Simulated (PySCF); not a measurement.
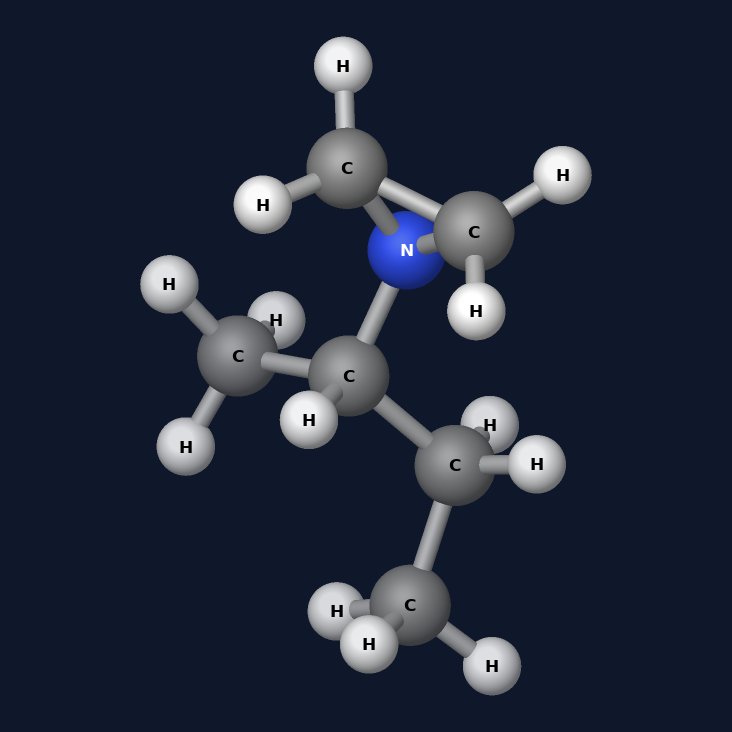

Every bond is drawn as one stick, whatever its order.

The geometry was computed by an optimisation with GFN2-xTB. No frequency run is at hand to confirm it as a minimum.

Identify the structure.

The molecule is C₆H₁₃N. As SMILES it reads `CC[C@H](C)N1CC1`. Independent rings (smallest set): 1 of 3 members. Among its groups: tertiary amine. The point group is C1. Coordination, clear cases only: 4 C tetrahedral; 1 N trigonal pyramidal.

The parts below concern this one geometry. Atoms keep their numbers from picture to picture.

Shape

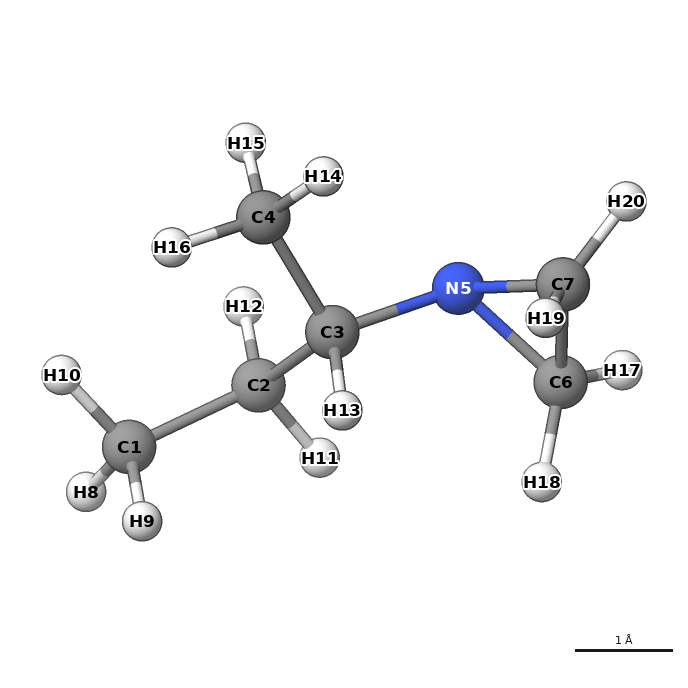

Numbered structure. No frequency run is at hand to confirm it as a minimum.

Estimate the angles C1–C2–C3, C2–C1–H8, C2–C3–H13, C3–C2–H12, C3–C4–H14, C3–C4–H15, C3–N5–C6, N5–C6–H17, N5–C7–H19, N5–C7–H20, C6–C7–H20, C7–C6–H17.

```csv
angle,degrees
C1–C2–C3,113.4
C2–C1–H8,110.1
C2–C3–H13,108.7
C3–C2–H12,108.4
C3–C4–H14,109.9
C3–C4–H15,109.8
C3–N5–C6,118.7
N5–C6–H17,115.6
N5–C7–H19,118.8
N5–C7–H20,115.6
C6–C7–H20,119.9
C7–C6–H17,119.9
```

Ring current

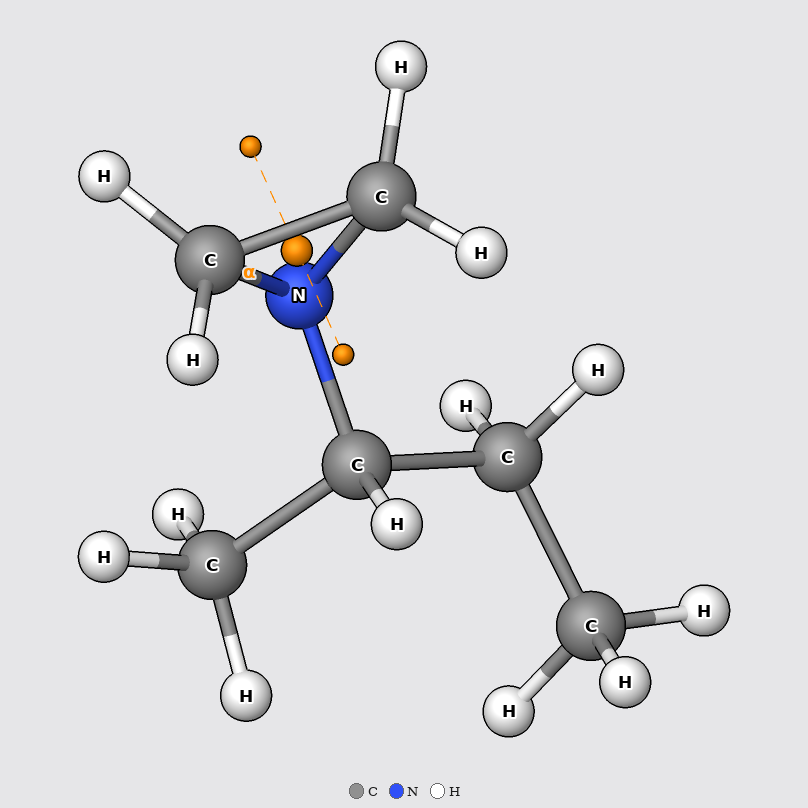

The small points mark where nucleus-independent chemical shifts (NICS) were computed: at the centre of each lettered ring and 1 Å above and below it. No frequency run is at hand to confirm it as a minimum. Level of theory: GIAO PBE0/pcSseg-1 NMR shielding, non-relativistic, gas phase (PySCF 2.14.0).

Give NICS(0), NICS(1) and the out-of-plane component NICS(1)zz for each ring (means of the two sides).

| ring | members | NICS(0) | NICS(1) | NICS(1)zz |
| --- | --- | --- | --- | --- |
| α | C2N | −46.2 | −7.8 | −22.1 |

Values in ppm.

Electronic properties

No frequency run is at hand to confirm it as a minimum. Level of theory: PBE0/pcSseg-1, gas phase (PySCF 2.14.0).

Predict the main results.

- dipole moment: 1.08 D
- HOMO energy (Kohn–Sham orbital): −6.65 eV
- LUMO energy (Kohn–Sham orbital): 1.58 eV
- HOMO–LUMO gap: 8.23 eV

NMR shielding

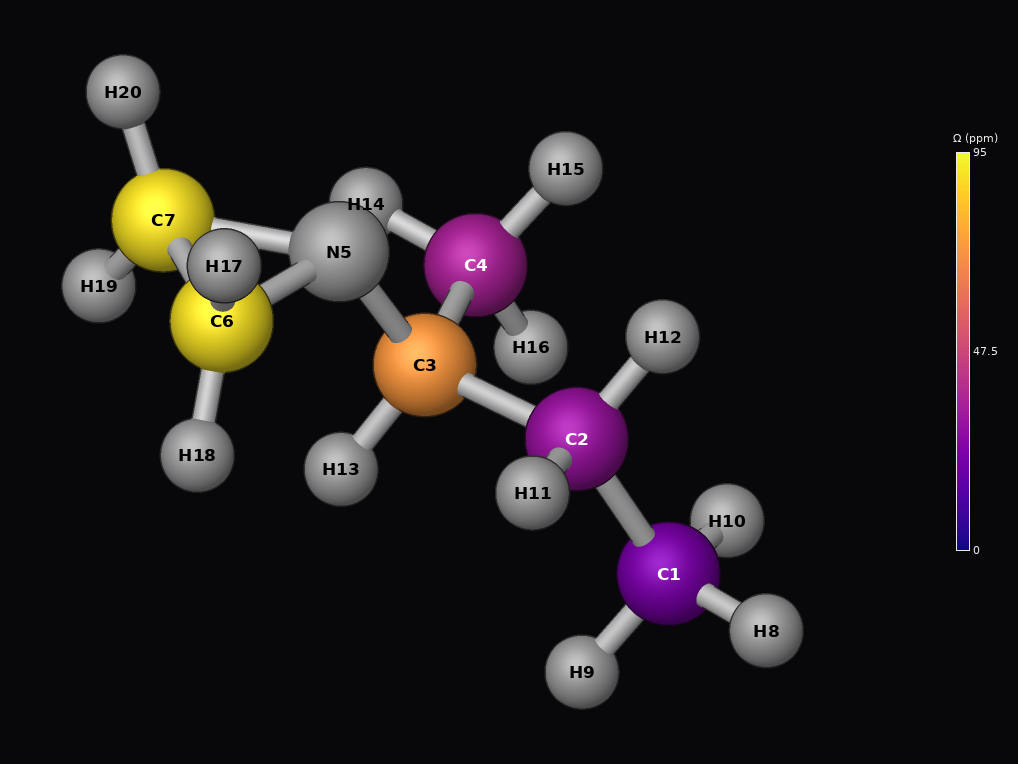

The C atoms are coloured by the span of their shielding tensor. No frequency run is at hand to confirm it as a minimum. Method: GIAO PBE0/pcSseg-1 NMR shielding, non-relativistic, gas phase (PySCF 2.14.0). Principal shieldings σ11 ≤ σ22 ≤ σ33, span Ω = σ33 − σ11, skew κ = 3(σiso − σ22)/Ω.

Give the shielding tensors of the C atoms.

```
atom    σ11    σ22    σ33   σiso     Ω      κ
  C1  164.3  170.1  187.0  173.8  22.7   0.48
  C2  140.5  146.9  171.6  153.0  31.1   0.58
  C3   82.7  112.4  154.5  116.5  71.8   0.17
  C4  151.5  158.2  186.9  165.5  35.4   0.62
  C6  109.7  171.5  199.5  160.2  89.9  −0.38
  C7  109.5  171.7  199.7  160.3  90.1  −0.38
```

Shieldings and span in ppm.

Timing: the PBE0/pcSseg-1 NMR shielding run behind this (20 atoms in its input) took 33 s of wall time on one thread (processor not recorded).
